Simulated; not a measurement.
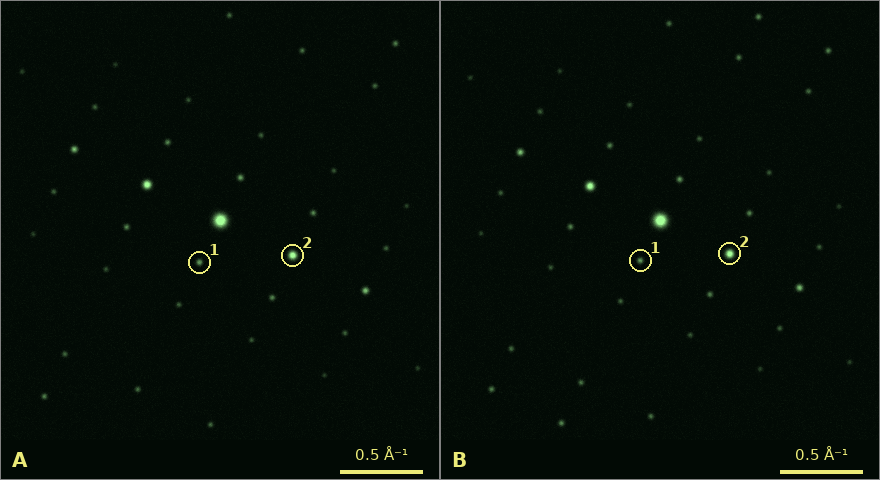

Kinematic electron diffraction patterns (120 kV, B = 0.5 Å², same scale) along [011] of the run's own cell, for the start and the end of one relaxation of Tl3S2 with DFT PBE, scalar-relativistic, plane waves, PAW. k mesh 12×12×12. The start is a generated model structure, and the relaxation ends in the nearest stationary point of its symmetry, not necessarily the ground state. Spot 1 is -1 0 0 and spot 2 is 0 -1 1 in both.

Start structure:

```yaml
crystal:
  lattice:
    - [2.01409, 1.16283, 9.33631]
    - [-2.01409, 1.16283, 9.33631]
    - [0.00000, -2.32567, 9.33631]
  atoms:
    - { symbol: Tl, position: [0.00000, 0.00000, 0.00000] }
    - { symbol: Tl, position: [0.20950, 0.20950, 0.20950] }
    - { symbol: Tl, position: [0.79050, 0.79050, 0.79050] }
    - { symbol: S, position: [0.40000, 0.40000, 0.40000] }
    - { symbol: S, position: [0.60000, 0.60000, 0.60000] }
```

**Which pattern belongs to the start structure, and which to the relaxed one?**

A is the start: its cell gives d(1) = 3.462 Å, d(2) = 2.014 Å and an angle of 90.0°. B is the relaxed structure, with d(1) = 3.609 Å (+4.3 %), d(2) = 2.101 Å (+4.3 %) and 90.0°.

**What did the relaxation do to the structure and the energy?**

The volume changed by +10.0 % to 28.87 Å³ an atom; with the mean shift removed, the atoms moved by up to 0.09 Å relative to the cell; the space group stayed R-3m (No. 166); the free energy fell by 29 meV an atom. Relaxed cell: a = 9.748 Å, b = 9.748 Å, c = 9.748 Å, α = 24.89°, β = 24.89°, γ = 24.89°.

Timing: the PBE cell relaxation behind this (5 atoms in its input) took 3.4 min on one thread of Arm Neoverse V2, with a peak memory of 0.81 GiB. The command was `dft run input.yaml --threads 1 --pin off --max-ram 2560MiB --backend cpu --events-out ev --progress --plain --runs-dir out`. The host was shared, so the time is rough. The program was a development build.
